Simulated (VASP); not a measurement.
# Pt: a series in biaxial strain in the (111) plane

How do stress and energy of Pt follow biaxial strain in the (111) plane?

Method: PBEsol; plane waves and PAW (Pt), in the first sound run; inputs show where later runs differ, in VASP 6.6.1.

## (1) Starting point

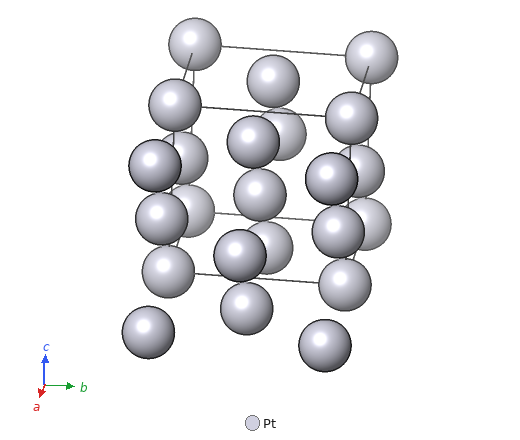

The starting structure, seen slightly off an axis (platinum light grey). 2×1×1 cells are drawn. This picture shows the conventional cell, with its axes. Some periodic images of atoms are drawn too.

Structure file:

```xyz
1
Lattice="0.0000 1.9600 1.9600 1.9600 0.0000 1.9600 1.9600 1.9600 0.0000" Properties=species:S:1:pos:R:3 pbc="T T T"
Pt    0.0000    0.0000    0.0000
```

## (2) Relax the crystal, PBEsol

The series starts from the cell that this level prefers, so that zero strain is near zero stress.

Level: PBEsol; plane waves and PAW (Pt).

Input file INCAR:

```
SYSTEM = Pt
PREC = Accurate
ENCUT = 450
EDIFF = 1E-07
NELM = 120
ISMEAR = 1
SIGMA = 0.15
LREAL = .FALSE.
ALGO = Normal
GGA = PS
NBANDS = 11
LASPH = .TRUE.
LORBIT = 11
LWAVE = .FALSE.
LCHARG = .FALSE.
KPAR = 8
IBRION = 2
NSW = 40
ISIF = 3
EDIFFG = -0.005
POTIM = 0.4
```

Input file POSCAR:

```
Pt
1.0
    0.0000000000      1.9600000000      1.9600000000
    1.9600000000      0.0000000000      1.9600000000
    1.9600000000      1.9600000000      0.0000000000
Pt
1
Direct
    0.0000000000      0.0000000000      0.0000000000
```

Input file KPOINTS:

```
Automatic mesh
0
Gamma
26 26 26
0 0 0
```

Potentials, in the order of the species: Pt (PBE family, release 64).

The run is started by

```console
$ mpirun -np 8 vasp_std
```

The program printed:

```text
[banner, memory and clock lines left out]
running    8 mpi-ranks, on    1 nodes
[...]
|                                                                             |
|           W    W    AA    RRRRR   N    N  II  N    N   GGGG   !!!           |
|           W    W   A  A   R    R  NN   N  II  NN   N  G    G  !!!           |
|           W    W  A    A  R    R  N N  N  II  N N  N  G       !!!           |
|           W WW W  AAAAAA  RRRRR   N  N N  II  N  N N  G  GGG   !            |
|           WW  WW  A    A  R   R   N   NN  II  N   NN  G    G                |
|           W    W  A    A  R    R  N    N  II  N    N   GGGG   !!!           |
|                                                                             |
|     For optimal performance we recommend to set                             |
|       NCORE = 2 up to number-of-cores-per-socket                            |
|     NCORE specifies how many cores store one orbital (NPAR=cpu/NCORE).      |
|     This setting can greatly improve the performance of VASP for DFT.       |
[...]
DAV:   4    -0.696264120495E+01   -0.27538E-04   -0.74964E-05 12688   0.569E-02    0.758E-03
DAV:   5    -0.696264070073E+01    0.50422E-06   -0.11866E-06 12865   0.986E-03    0.197E-03
DAV:   6    -0.696264110796E+01   -0.40723E-06   -0.64850E-08 13026   0.157E-03    0.284E-04
DAV:   7    -0.696264109526E+01    0.12698E-07   -0.15861E-09  6239   0.289E-04
   2 F= -.69626411E+01 E0= -.69620253E+01  d E =0.382317E-03
 trial-energy change:    0.000382  1 .order    0.000395   -0.000685    0.001476
 step:   0.3249(harm=  0.3169)  dis= 0.00000  next Energy=    -6.963135 (dE=-0.112E-03)
[...]
N       E                     dE             d eps       ncg     rms          rms(c)
DAV:   1    -0.696622572876E+01   -0.35846E-02   -0.63847E-02 11701   0.236E+00    0.388E-01
DAV:   2    -0.696330383942E+01    0.29219E-02   -0.79288E-03 11641   0.677E-01    0.159E-01
DAV:   3    -0.696313082364E+01    0.17302E-03   -0.77361E-04 12889   0.201E-01    0.840E-02
DAV:   4    -0.696313620978E+01   -0.53861E-05   -0.30395E-05 12641   0.357E-02    0.284E-03
DAV:   5    -0.696313621968E+01   -0.98995E-08   -0.38329E-07 13453   0.490E-03
   3 F= -.69631362E+01 E0= -.69625045E+01  d E =-.112807E-03
[...]
reached required accuracy - stopping structural energy minimisation
```

The job ended after 26 s (8 MPI ranks of Intel Xeon Platinum 8175M at 2.50GHz (Skylake/Cascade Lake), shared host; peak memory 1.5 GiB; 3.4 min of CPU time).

The logs omit lines about the potential files and the build; timing stands in the text.

Parts of OUTCAR (step 2):

```text
  Total        0.0025225      0.0025225      0.0025225      0.0000000      0.0000000      0.0000000
  in kB        0.2691533      0.2691533      0.2691533      0.0000000      0.0000000      0.0000000
  external PRESSURE =       0.2691533 kB  Pullay stress =       0.0000000 kB

 POSITION                                       TOTAL-FORCE (eV/Angst)
 -----------------------------------------------------------------------------------
      0.00000      0.00000      0.00000        -0.000000     -0.000000     -0.000000
 -----------------------------------------------------------------------------------
    total drift:                                0.000000      0.000000      0.000000

  FREE ENERGIE OF THE ION-ELECTRON SYSTEM (eV)
  ---------------------------------------------------
  free  energy   TOTEN  =        -6.9631362197 eV

  energy  without entropy=       -6.9612409572  energy(sigma->0) =       -6.96250447

 reached required accuracy - stopping structural energy minimisation

[... 3 further parts left out ...]
[key lines of the parts left out:]
E-fermi :  11.1756
```

This run gave:

| Item | Value |
| --- | --- |
| energy(sigma→0) of the program | -6.9625 eV |
| stress, compression positive | 0.03 along [111], 0.03 across it (mean), GPa |
| volume | 15.016 Å³ |
| ionic steps | 3 |

## (3) Strain along the normal, PBEsol

One member in full: the plane is strained by -1.5 %, and the strain along the normal is moved by secant steps until the normal stress is under 0.012 GPa or five steps are spent; the atoms relax at each step.

This step took 4 runs, each at a new trial strain with the atoms of the one before; the last is shown.

Level: PBEsol; plane waves and PAW (Pt).

Edit INCAR of step 2 so:

```diff
@@ -15,7 +15,7 @@
 LCHARG = .FALSE.
-KPAR = 8
-IBRION = 2
-NSW = 40
-ISIF = 3
-EDIFFG = -0.005
-POTIM = 0.4
+KPAR = 2
+IBRION = 1
+NSW = 25
+ISIF = 2
+EDIFFG = -0.004
+POTIM = 0.3
```

Input file POSCAR:

```
Pt
1.0
    0.0444521070      1.9731904510      1.9731904510
    1.9731904510      0.0444521070      1.9731904510
    1.9731904510      1.9731904510      0.0444521070
Pt
1
Direct
    0.0000000000      0.0000000000      0.0000000000
```

KPOINTS is that of step 2.

The run is started by

```console
$ mpirun -np 2 vasp_std
```

The program printed:

```text
[banner, memory and clock lines left out]
running    2 mpi-ranks, on    1 nodes
[...]
[... a notice as in an earlier step ...]

 LDA part: xc-table for (Slater+PW92), standard interpolation
 POSCAR, INCAR and KPOINTS ok, starting setup
[...]
entering main loop
       N       E                     dE             d eps       ncg     rms          rms(c)
DAV:   1     0.339559634407E+02    0.33956E+02   -0.49189E+03 38115   0.746E+02
DAV:   2    -0.688677894985E+01   -0.40843E+02   -0.39104E+02 41735   0.165E+02
DAV:   3    -0.740505246004E+01   -0.51827E+00   -0.51534E+00 42604   0.175E+01
DAV:   4    -0.740704297757E+01   -0.19905E-02   -0.19904E-02 41947   0.129E+00
[...]
DAV:  10    -0.695552780302E+01   -0.45213E-05   -0.37040E-06 44998   0.134E-02    0.100E-02
DAV:  11    -0.695552807486E+01   -0.27185E-06   -0.62779E-08 38368   0.222E-03    0.350E-03
DAV:  12    -0.695552801856E+01    0.56303E-07   -0.23675E-08 21889   0.123E-03
   1 F= -.69555280E+01 E0= -.69550510E+01  d E =-.695553E+01
 BRION: g(F)=  0.689E-63 g(S)=  0.000E+00
 reached required accuracy - stopping structural energy minimisation
```

Elapsed: 1.7 min, on 2 MPI ranks; peak memory 0.63 GiB.

From OUTCAR (step 3):

```text
  Total        0.3498807      0.3498807      0.3498807     -0.1748717     -0.1748717     -0.1748717
  in kB       37.7589923     37.7589923     37.7589923    -18.8720823    -18.8720823    -18.8720823
  external PRESSURE =      37.7589923 kB  Pullay stress =       0.0000000 kB

 POSITION                                       TOTAL-FORCE (eV/Angst)
 -----------------------------------------------------------------------------------
      0.00000      0.00000      0.00000         0.000000      0.000000      0.000000
 -----------------------------------------------------------------------------------
    total drift:                                0.000000      0.000000      0.000000

  FREE ENERGIE OF THE ION-ELECTRON SYSTEM (eV)
  ---------------------------------------------------
  free  energy   TOTEN  =        -6.9555280186 eV

  energy  without entropy=       -6.9540970746  energy(sigma->0) =       -6.95505104

[... 1 part as in an earlier step ...]

[... 3 further parts left out ...]
[key lines of the parts left out:]
E-fermi :  11.3932
```

This run gave:

- energy(sigma→0) of the program: -6.9551 eV
- stress, compression positive: 0.00 along [111], 5.66 across it (mean), GPa
- ionic steps: 1

## (4) The table

The other members went through these steps as far as the tables show, with the same cutoff and, step by step, the same mesh; 31 runs are not shown. The session took 1.8 core hours (wall time by ranks) on a shared machine.

| in-plane strain (%) | strain along the normal (%) | in-plane stress, tension positive (GPa) | energy above the unstrained row (meV/atom) |
| --- | --- | --- | --- |
| -2.000 | 2.544 | -7.957 | 13.776 |
| -1.500 | 1.905 | -5.663 | 7.447 |
| -1.000 | 1.267 | -3.590 | 3.177 |
| -0.500 | 0.634 | ? | ? |
| 0 | 0.005 | -0.001 | 0.000 |
| 0.500 | -0.608 | 1.588 | 0.730 |
| 1.000 | -1.202 | 3.097 | 2.853 |
| 1.500 | -1.767 | 4.558 | 6.352 |
| 2.000 | -2.307 | 5.973 | 11.191 |

## (5) A fit to the known rows

A least-squares parabola through the 8 rows shown, with e the strain in %: stress = − 0.2414 e² + 3.438 e − 0.01917 (GPa), r.m.s. residual 0.072 GPa.

For the withheld row, e = -0.5, the fit gives -1.799 GPa.

## (6) Prediction against calculation

The calculation gives -1.709 GPa, so the prediction is 0.090 GPa too low, within twice the residual of the fit.

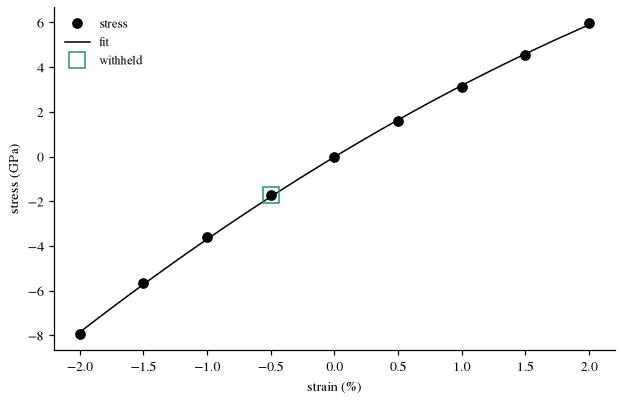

The rows, the fit and the withheld row.

Slopes at zero strain, from cubics through all rows: strain ratio -1.241, stress over strain 330 GPa.

## (7) Outcome

| Item | Value |
| --- | --- |
| error of the predicted stress | -0.090 GPa |
| ratio of normal to in-plane strain | -1.241 |
| biaxial modulus | 330 GPa |

In words: As a check, the curvature of the energy gives 319 GPa for the same modulus (energy per volume = M × strain²), 3 % from the slope of the stress. These are static values: temperature and zero-point motion are left out. In a metal the slopes also depend on mesh and smearing, which were held through the series.

[Lines on the potential files, build, host, timing and source positions are cut from VASP's logs without a mark.]

[Logs are printed without paths, hosts, clocks, repeated set-up lines and the standing remarks that a program may print on its own settings, such as how far it seeks lower states.]

[Hosts, paths, dates, database ids (printed as entryN), source tags and the programs' standing remarks are cut or masked in the printed files.]

[In band tables of VASP the shares of atoms and orbitals are scaled to a sum of 1 inside the atoms' spheres.]
